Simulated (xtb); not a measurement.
# GFN2-xTB run of C2H7BNO− (SMILES [BH3-]N(C)C=O)

What is the energy difference between two shapes of C2H7BNO− at GFN2-xTB? 

The results are computed with xtb 6.7.1.

5 further runs of the same task are left out: 2 that didn't finish, 3 set aside as unsound or not needed.

## Step 1: The system as given

The species is C2H7BNO− (12 atoms), meant as a singlet with charge -1. SMILES: `[BH3-]N(C)C=O`. Geometry: relaxed at GFN2-xTB. This is one conformer, not always the lowest.

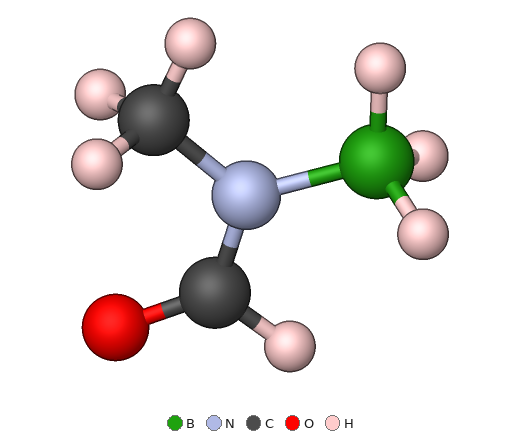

The structure, seen from a chosen angle (boron green, nitrogen light blue, carbon dark grey, oxygen red, hydrogen pink).

## Step 2: Energy and forces at GFN2-xTB

coord reads:

```
$coord
     -1.428708539262     -0.311785913302      2.395397938314  b
     -0.118145677312     -0.077440976587     -0.259818444875  n
      2.387234321456      0.956730542376     -0.542181322416  c
     -1.224977165766     -0.822030864212     -2.349364209918  c
     -0.368987923094     -0.732438948644     -4.520659527114  o
      0.000226767135      0.537532596150      3.969237443948  h
     -3.381268057532      0.892290881526      2.367108738229  h
     -1.855257520113     -2.526129191616      2.820775288968  h
      2.369905532893      2.587715366018     -1.822867614337  h
      3.678446387890     -0.448186344977     -1.354933631357  h
      3.083957446344      1.539219723030      1.301548868336  h
     -3.142406675379     -1.595514664283     -2.004262425039  h
$end
```

Command:

```console
$ xtb --chrg -1 --gfn2 --json --grad --parallel 1 -- coord | tee out.txt
```

Log:

```text
* xtb version 6.7.1
[...]
          :  # basis functions                  27          :
[...]
          :  # electrons                        30          :
[...]
          :  Hamiltonian                  GFN2-xTB          :
[...]
          :  net charge                         -1          :
          :  unpaired electrons                  0          :
[...]
   *** convergence criteria satisfied after 12 iterations ***
[...]
         ::                     SUMMARY                     ::
         :::::::::::::::::::::::::::::::::::::::::::::::::::::
         :: total energy             -16.317796576835 Eh    ::
         :: gradient norm              0.000628662205 Eh/a0 ::
         :: HOMO-LUMO gap              4.564400799237 eV    ::
         ::.................................................::
         :: SCC energy               -16.484354334353 Eh    ::
         :: -> isotropic ES            0.181168595067 Eh    ::
         :: -> anisotropic ES          0.014103899189 Eh    ::
         :: -> anisotropic XC          0.004133559685 Eh    ::
         :: -> dispersion             -0.008842256591 Eh    ::
         :: repulsion energy           0.166557757518 Eh    ::
         :: add. restraining           0.000000000000 Eh    ::
         :: total charge              -1.000000000000 e     ::
         :::::::::::::::::::::::::::::::::::::::::::::::::::::
[...]
        15        2.0000           -0.1809494              -4.9239 (HOMO)
        16                         -0.0132108              -0.3595 (LUMO)
[...]
     #   Z          covCN         q      C6AA      α(0)
     1   5 b        3.591     0.226    18.332     7.033
     2   7 n        2.647    -0.201    25.371     7.481
     3   6 c        3.717     0.002    20.658     6.493
     4   6 c        2.728     0.249    22.825     7.822
     5   8 o        0.857    -0.551    24.943     6.696
     6   1 h        0.920    -0.245    14.891     6.035
     7   1 h        0.919    -0.242    14.641     5.984
     8   1 h        0.919    -0.243    14.659     5.988
     9   1 h        0.924     0.014     2.832     2.632
    10   1 h        0.924     0.013     2.849     2.640
    11   1 h        0.925     0.026     2.648     2.545
    12   1 h        0.922    -0.048     4.033     3.141
[...]
     #   Z sym  total        # sym  WBO       # sym  WBO       # sym  WBO
 ---------------------------------------------------------------------------
     1   5 b    3.558 --     6 h    0.924     7 h    0.922     8 h    0.922
                             2 n    0.761
     2   7 n    3.457 --     4 c    1.434     3 c    1.020     1 b    0.761
                             5 o    0.224
     3   6 c    3.994 --     2 n    1.020    11 h    0.984     9 h    0.977
                            10 h    0.977
     4   6 c    3.965 --     5 o    1.561     2 n    1.434    12 h    0.924
     5   8 o    1.872 --     4 c    1.561     2 n    0.224
     6   1 h    0.940 --     1 b    0.924
     7   1 h    0.941 --     1 b    0.922
     8   1 h    0.941 --     1 b    0.922
     9   1 h    1.000 --     3 c    0.977
    10   1 h    1.000 --     3 c    0.977
[...]
molecular dipole:
                 x           y           z       tot (Debye)
 q only:        1.182       0.557       0.356
   full:        1.204       0.556       0.298       3.455
molecular quadrupole (traceless):
[...]
          | TOTAL ENERGY              -16.317796576835 Eh   |
          | GRADIENT NORM               0.000628662205 Eh/α |
          | HOMO-LUMO GAP               4.564400799237 eV   |
           -------------------------------------------------
[...]
```

Standard error:

```text
normal termination of xtb
```

Wall time 0.043 s (1 thread of Intel Xeon Platinum 8259CL at 2.50GHz (Skylake/Cascade Lake), shared host).

## Step 3: The distorted shape: energy and one-electron properties at GFN2-xTB

mol.json reads:

```json
{"schema_name": "qcschema_molecule", "schema_version": 2, "symbols": ["B", "N", "C", "C", "O", "H", "H", "H", "H", "H", "H", "H"], "geometry": [-1.40493201, -0.30050992, 2.37103559, -0.10907499, -0.04342591, -0.24699665, 2.412602, 0.96410614, -0.56817451, -1.18951457, -0.8593076, -2.34288245, -0.36639333, -0.73575731, -4.52061417, -0.00720364, 0.55531303, 3.96227947, -3.37838056, 0.89331889, 2.35054718, -1.85819793, -2.55777832, 2.81240191, 2.37625879, 2.5912038, -1.82096466, 3.66416195, -0.41549597, -1.36822974, 3.05802096, 1.53954476, 1.30056243, -3.14848592, -1.59595308, -2.009582], "molecular_charge": -1, "molecular_multiplicity": 1}
```

Command:

```console
$ xtb mol.json --iterations 50 --cma --molden --lmo > xtb.out 2> xtb.err
```

Log:

```text
* xtb version 6.7.1
[...]
          :  # basis functions                  27          :
[...]
          :  # electrons                        30          :
[...]
          :  Hamiltonian                  GFN2-xTB          :
[...]
          :  net charge                         -1          :
          :  unpaired electrons                  0          :
[...]
   *** convergence criteria satisfied after 12 iterations ***
[...]
         ::                     SUMMARY                     ::
         :::::::::::::::::::::::::::::::::::::::::::::::::::::
         :: total energy             -16.316477235765 Eh    ::
         :: gradient norm              0.036015996527 Eh/a0 ::
         :: HOMO-LUMO gap              4.457842409771 eV    ::
         ::.................................................::
         :: SCC energy               -16.483436768913 Eh    ::
         :: -> isotropic ES            0.180658809075 Eh    ::
         :: -> anisotropic ES          0.014008690857 Eh    ::
         :: -> anisotropic XC          0.004156814779 Eh    ::
         :: -> dispersion             -0.008902072151 Eh    ::
         :: repulsion energy           0.166959533148 Eh    ::
         :: add. restraining           0.000000000000 Eh    ::
         :: total charge              -1.000000000000 e     ::
         :::::::::::::::::::::::::::::::::::::::::::::::::::::
[...]
        15        2.0000           -0.1796311              -4.8880 (HOMO)
        16                         -0.0158084              -0.4302 (LUMO)
[...]
     #   Z          covCN         q      C6AA      α(0)
     1   5 B        3.573     0.230    18.181     7.023
     2   7 N        2.650    -0.201    25.367     7.480
     3   6 C        3.722    -0.003    20.746     6.505
     4   6 C        2.728     0.249    22.822     7.821
     5   8 O        0.857    -0.545    24.814     6.679
     6   1 H        0.922    -0.243    14.734     6.003
     7   1 H        0.915    -0.245    14.936     6.045
     8   1 H        0.900    -0.254    15.949     6.249
     9   1 H        0.925     0.017     2.785     2.610
    10   1 H        0.926     0.019     2.747     2.592
    11   1 H        0.925     0.027     2.623     2.533
    12   1 H        0.919    -0.051     4.111     3.171
[...]
     #   Z sym  total        # sym  WBO       # sym  WBO       # sym  WBO
 ---------------------------------------------------------------------------
     1   5 B    3.559 --     6 H    0.924     7 H    0.919     8 H    0.914
                             2 N    0.774
     2   7 N    3.457 --     4 C    1.426     3 C    1.015     1 B    0.774
                             5 O    0.224
     3   6 C    3.993 --     2 N    1.015    11 H    0.984    10 H    0.980
                             9 H    0.979
     4   6 C    3.964 --     5 O    1.569     2 N    1.426    12 H    0.922
     5   8 O    1.880 --     4 C    1.569     2 N    0.224
     6   1 H    0.941 --     1 B    0.924
     7   1 H    0.940 --     1 B    0.919
     8   1 H    0.936 --     1 B    0.914
     9   1 H    1.000 --     3 C    0.979
    10   1 H    1.000 --     3 C    0.980
[...]
molecular dipole:
                 x           y           z       tot (Debye)
 q only:        1.122      -1.402       0.004
   full:        1.063      -1.414       0.023       4.497
molecular quadrupole (traceless):
[...]
          | TOTAL ENERGY              -16.316477235765 Eh   |
          | GRADIENT NORM               0.036015996527 Eh/α |
          | HOMO-LUMO GAP               4.457842409771 eV   |
           -------------------------------------------------
[...]
```

Standard error:

```text
normal termination of xtb
```

Wall time 0.072 s (1 thread of Intel Xeon Platinum 8259CL at 2.50GHz (Skylake/Cascade Lake), shared host).

Atomic charges (e):

```
atom  Mulliken
  B1    +0.230
  N2    -0.201
  C3    -0.003
  C4    +0.249
  O5    -0.545
  H6    -0.243
  H7    -0.245
  H8    -0.254
  H9    +0.017
 H10    +0.019
 H11    +0.027
 H12    -0.051
```

## Step 4: What came out

Level: GFN2-xTB.

| quantity | value |
| --- | --- |
| first shape: total energy | -16.31780 Eh |
| first shape: HOMO energy | -4.92 eV |
| first shape: LUMO energy | -0.36 eV |
| first shape: HOMO–LUMO gap | 4.56 eV |
| first shape: dispersion energy | -23.22 kJ/mol |
| first shape: largest force on an atom | 0.017 eV/Å |
| first shape: mean polarisability (D4 model) | 64.5 bohr³ |
| distorted shape: total energy | -16.31648 Eh |
| distorted shape: HOMO energy | -4.89 eV |
| distorted shape: LUMO energy | -0.43 eV |
| distorted shape: HOMO–LUMO gap | 4.46 eV |
| distorted shape: dispersion energy | -23.37 kJ/mol |
| distorted shape: mean polarisability (D4 model) | 64.7 bohr³ |
| energy change with the atoms displaced | 0.036 eV |

What this shows: With the atoms displaced the energy rises by 0.04 eV (3.5 kJ/mol). Mulliken charges (first shape) run from -0.55 on O5 to +0.25 on C4.
